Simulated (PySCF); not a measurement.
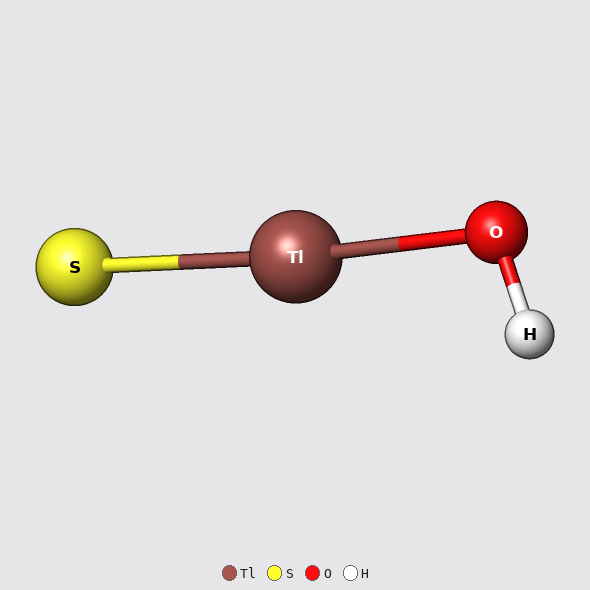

The computed structure is the end point of a PBE0/def2-TZVP with core potentials optimisation. Properties computed with RKS-based PBE0, Tl def2-TZVP with ECP60, S def2-TZVP, O def2-TZVP, H def2-TZVP; scalar-relativistic core potentials; density fitting (PySCF 2.14.0).

Predict the main results.

The species is HOSTl.
- dipole moment: 3.33 D
- HOMO energy (Kohn–Sham orbital): −6.94 eV
- LUMO energy (Kohn–Sham orbital): −2.34 eV
- HOMO–LUMO gap: 4.60 eV
- mean static polarisability: 59.3 bohr³

Cost: the PySCF run behind this (4 atoms in its input) took 64 s on 2 threads (processor not recorded).
